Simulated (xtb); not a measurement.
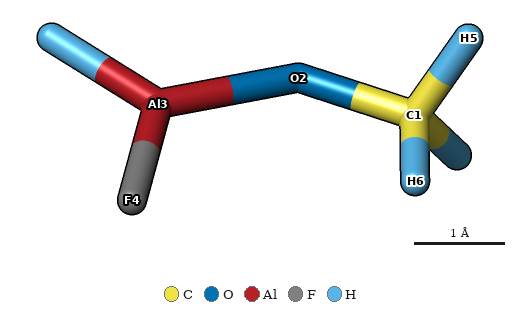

**Figure 1.** The structure as given in the input (stick view, seen at a tilt; atoms are numbered from 1 in the order of the input). Sticks mark near contacts. Bond lengths as drawn: Al–F 1.65 Å, Al–H 1.56 Å, Al–O 1.67 Å, C–H 1.09 to 1.10 Å and C–O 1.40 Å.

## Energy and gradient calculation of CH4AlFO

The run: energy and gradient calculation of CH4AlFO. Method and program: GFN1-xTB (xtb 6.7.1).

The geometry comes from this level: PBE0-D4/def2-TZVP.

### The input (struc.tmol)
```
$coord
      0.565406056488      2.362346628395     -0.070675757061  c
      0.255490972049      0.010582466298      1.094907316608  o
     -0.594696811420     -2.923406314796      0.299710563366  al
     -1.350965206495     -3.576117718242     -2.651852670687  f
      2.515414444489      3.011467552204      0.159870830143  h
      0.136816171423      2.302253337632     -2.095328326985  h
     -0.679545514415      3.756775535756      0.813905041876  h
     -0.673687363429     -5.051804848962      2.344205257598  h
$end
```

Run on 1 thread of Intel Xeon (Granite Rapids), 128 GiB of memory available, shared host.

Launched with:
```bash
xtb --grad --chrg 0 --gfn 1 -P 1 -- struc.tmol > out.txt 2> xtb.err
```

### The program's output
```
* xtb version 6.7.1
   ID    Z sym.   atoms
    1    6 c      1
    2    8 o      2
    3   13 al     3
    4    9 f      4
    5    1 h      5-8

           -------------------------------------------------
          |                Calculation Setup                |
           -------------------------------------------------

          program call               : xtb --grad --chrg 0 --gfn 1 -P 1 -- struc.tmol
          coordinate file            : struc.tmol
          omp threads                :                     1

           -------------------------------------------------
          |                 G F N 1 - x T B                 |
           -------------------------------------------------

      * Hamiltonian:
        H0-scaling (s, p, d)           1.850000    2.250000    2.000000
        zeta-weighting                 0.000000
      * Dispersion:
        s8                             2.400000
        a1                             0.630000
        a2                             5.000000
        s9                             0.000000
      * Repulsion:
        kExp                           1.500000
        rExp                           1.000000
      * Coulomb:
        alpha                          2.000000
        third order                    atomic
        anisotropic                    false
      * Halogen bond correction:
        rad-scale                      1.300000
        damping                        0.440000

          ...................................................
          :                      SETUP                      :
          :.................................................:
          :  # basis functions                  30          :
          :  # atomic orbitals                  29          :
          :  # shells                           17          :
          :  # electrons                        24          :
          :  # halogen bonds                     0          :
          :  max. iterations                   250          :
          :  Hamiltonian                  GFN1-xTB          :
          :  restarted?                      false          :
          :  GBSA solvation                  false          :
          :  PC potential                    false          :
          :  electronic temp.          300.0000000     K    :
          :  accuracy                    1.0000000          :
          :  -> integral cutoff          0.2500000E+02      :
          :  -> integral neglect         0.1000000E-07      :
          :  -> SCF convergence          0.1000000E-05 Eh   :
          :  -> wf. convergence          0.2000000E-04 e    :
          :  Broyden damping             0.4000000          :
          :  net charge                          0          :
          :  unpaired electrons                  0          :
          ...................................................

 iter      E             dE          RMSdq      gap      omega  full diag
   1    -15.5686329 -0.155686E+02  0.667E+00    5.71       0.0  T
   2    -15.5928920 -0.242591E-01  0.381E+00    5.53       1.0  T
   3    -15.5930977 -0.205701E-03  0.940E-01    5.68       1.0  T
   4    -15.5937165 -0.618806E-03  0.676E-02    5.50       1.0  T
   5    -15.5937695 -0.529348E-04  0.120E-02    5.55       2.9  T
   6    -15.5937706 -0.106700E-05  0.594E-03    5.56       5.9  T
   7    -15.5937707 -0.129366E-06  0.162E-04    5.56     218.4  T
   8    -15.5937707 -0.112605E-09  0.584E-05    5.56     605.9  T

   *** convergence criteria satisfied after 8 iterations ***

         #    Occupation            Energy/Eh            Energy/eV
      -------------------------------------------------------------
         1        2.0000           -0.8026923             -21.8424
       ...           ...                  ...                  ...
         6        2.0000           -0.5690486             -15.4846
         7        2.0000           -0.5276886             -14.3591
         8        2.0000           -0.5068955             -13.7933
         9        2.0000           -0.5058049             -13.7637
        10        2.0000           -0.4821241             -13.1193
        11        2.0000           -0.4614329             -12.5562
        12        2.0000           -0.4600772             -12.5193 (HOMO)
        13                         -0.2558534              -6.9621 (LUMO)
        14                         -0.1415195              -3.8509
        15                         -0.1094997              -2.9796
        16                         -0.0897939              -2.4434
        17                         -0.0805711              -2.1925
       ...                                ...                  ...
        29                          0.9904026              26.9502
      -------------------------------------------------------------
                  HL-Gap            0.2042238 Eh            5.5572 eV
             Fermi-level           -0.3579653 Eh           -9.7407 eV

 SCC (total)                   0 d,  0 h,  0 min,  0.004 sec
 SCC setup                      ...        0 min,  0.000 sec (  1.419%)
 Dispersion                     ...        0 min,  0.000 sec (  0.479%)
 classical contributions        ...        0 min,  0.000 sec (  0.216%)
 integral evaluation            ...        0 min,  0.001 sec ( 26.340%)
 iterations                     ...        0 min,  0.001 sec ( 24.829%)
 molecular gradient             ...        0 min,  0.002 sec ( 44.745%)
 printout                       ...        0 min,  0.000 sec (  1.843%)

         :::::::::::::::::::::::::::::::::::::::::::::::::::::
         ::                     SUMMARY                     ::
         :::::::::::::::::::::::::::::::::::::::::::::::::::::
         :: total energy             -15.513515204102 Eh    ::
         :: gradient norm              0.041846564400 Eh/a0 ::
         :: HOMO-LUMO gap              5.557213732780 eV    ::
         ::.................................................::
         :: SCC energy               -15.593770679884 Eh    ::
         :: -> electrostatic           0.069494428044 Eh    ::
         :: repulsion energy           0.081892372308 Eh    ::
         :: dispersion energy         -0.001636896526 Eh    ::
         :: halogen bond corr.         0.000000000000 Eh    ::
         :: add. restraining           0.000000000000 Eh    ::
         :: total charge              -0.000000000000 e     ::
         :::::::::::::::::::::::::::::::::::::::::::::::::::::

           -------------------------------------------------
          |                Property Printout                |
           -------------------------------------------------

    * Orbital Energies and Occupations

         #    Occupation            Energy/Eh            Energy/eV
      -------------------------------------------------------------
         1        2.0000           -0.8026923             -21.8424
         2        2.0000           -0.7669739             -20.8704
         3        2.0000           -0.6512129             -17.7204
         4        2.0000           -0.5824580             -15.8495
         5        2.0000           -0.5731509             -15.5962
         6        2.0000           -0.5690486             -15.4846
         7        2.0000           -0.5276886             -14.3591
         8        2.0000           -0.5068955             -13.7933
         9        2.0000           -0.5058049             -13.7637
        10        2.0000           -0.4821241             -13.1193
        11        2.0000           -0.4614329             -12.5562
        12        2.0000           -0.4600772             -12.5193 (HOMO)
        13                         -0.2558534              -6.9621 (LUMO)
        14                         -0.1415195              -3.8509
        15                         -0.1094997              -2.9796
        16                         -0.0897939              -2.4434
        17                         -0.0805711              -2.1925
        18                         -0.0676603              -1.8411
        19                         -0.0354736              -0.9653
        20                         -0.0139106              -0.3785
        21                          0.0261584               0.7118
        22                          0.0455912               1.2406
        23                          0.0915059               2.4900
       ...                                ...                  ...
        29                          0.9904026              26.9502
      -------------------------------------------------------------
                  HL-Gap            0.2042238 Eh            5.5572 eV
             Fermi-level           -0.3579653 Eh           -9.7407 eV

  Mulliken/CM5 charges         n(s)   n(p)   n(d)
     1c     0.19469  0.07918   0.957  2.848  0.000
     2o    -0.50152 -0.57234   1.628  4.873  0.000
     3al    0.62690  0.54015   0.992  1.018  0.363
     4f    -0.34940 -0.33456   1.775  5.575  0.000
     5h     0.02039  0.07955   0.980  0.000  0.000
     6h     0.02711  0.08681   0.973  0.000  0.000
     7h     0.02038  0.07954   0.980  0.000  0.000
     8h    -0.03854  0.04167   1.039  0.000  0.000

Wiberg/Mayer (AO) data.
largest (>0.10) Wiberg bond orders for each atom

 ---------------------------------------------------------------------------
     #   Z sym  total        # sym  WBO       # sym  WBO       # sym  WBO
 ---------------------------------------------------------------------------
     1   6 c    3.926 --     7 h    0.977     5 h    0.977     6 h    0.967
                             2 o    0.939
     2   8 o    2.199 --     3 al   1.148     1 c    0.939
     3  13 al   3.215 --     2 o    1.148     4 f    1.068     8 h    0.915
     4   9 f    1.148 --     3 al   1.068
     5   1 h    1.013 --     1 c    0.977
     6   1 h    1.003 --     1 c    0.967
     7   1 h    1.013 --     1 c    0.977
     8   1 h    1.001 --     3 al   0.915
 ---------------------------------------------------------------------------

Topologies differ in total number of bonds
Writing topology from bond orders to xtbtopo.mol

 dipole moment from electron density (au)
     X       Y       Z
   0.1348   0.3525   0.2627  total (Debye):    1.169

           -------------------------------------------------
          | TOTAL ENERGY              -15.513515204102 Eh   |
          | GRADIENT NORM               0.041846564400 Eh/α |
          | HOMO-LUMO GAP               5.557213732780 eV   |
           -------------------------------------------------

------------------------------------------------------------------------
------------------------------------------------------------------------
 total:
 *  cpu-time:     0 d,  0 h,  0 min,  0.008 sec
 * ratio c/w:     1.000 speedup
 SCF:
 *  cpu-time:     0 d,  0 h,  0 min,  0.004 sec
 * ratio c/w:     1.000 speedup
```

### Standard error
```
normal termination of xtb
```

### Summary

| quantity | value |
| --- | --- |
| outcome | converged |
| electrons treated | 24 |
| total energy | −15.513515 hartree |
| dispersion energy | −0.001637 hartree |
| basis functions | 30 |
| largest force | 1.502 eV/Å |
| HOMO | −12.52 eV |
| LUMO | −6.96 eV |
| dipole moment | 1.17 D |
| peak memory | 0.068 GiB |
